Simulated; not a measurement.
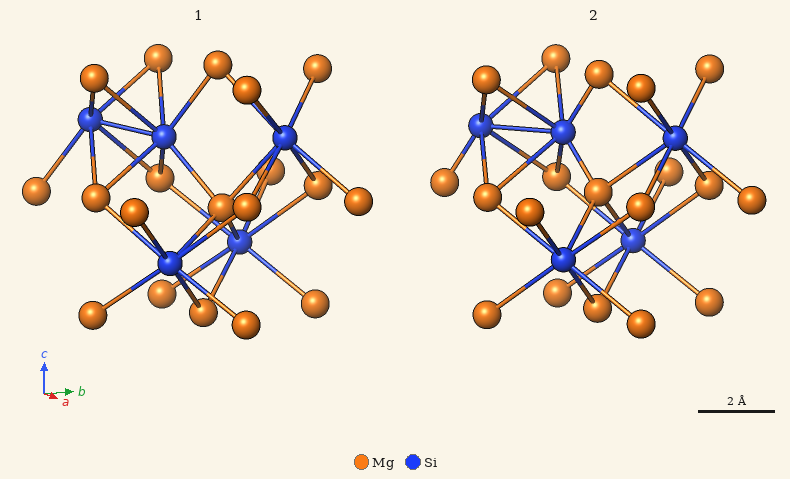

Two geometries of a defect cell of composition Mg$_{64}$Si$_{33}$, drawn at one scale. One is the start of a relaxation, the other its converged end. Style: ball-and-stick. Shown: the atoms within 5.0 Å of the atom that moves most (axes of the cell of the calculation (origin shifted)), slightly off an axis.

Level of theory: DFT, PBEsol, PAW, plane waves. Set-up: plane-wave cutoff 420 eV; k-point mesh 1 × 1 × 1; mesh shifted by (0.25, 0.25, 0.25); collinear spin; atoms relaxed in a fixed cell; force threshold 0.03 eV/Å; at most 80 steps.

### Which of the two is the end point?

Structure 1 is the relaxed one. The energy falls by 10.265 eV per cell of the calculation in 8 geometry steps. The largest force component goes from 9.6 to 0.0035 eV/Å. The largest moves, 0.67 Å, are those of Mg atoms. Largest moves by element: Mg 0.67 Å, Si 0.21 Å. The cell stays as it was. Some distances before and after: Mg–Si 1.891 → 2.551 Å, Mg–Si 1.929 → 2.551 Å, Mg–Si 1.865 → 2.481 Å, Mg–Si 2.984 → 2.727 Å. Bond angles that change, for instance: Si–Mg–Si 119.2° → 102.8°, Si–Mg–Si 118.0° → 101.9°, Si–Mg–Si 109.2° → 118.4°. Cost: 12 s on 1 × NVIDIA GB200 with 8 threads of Arm Neoverse-V2, peak memory 2.2 GiB.
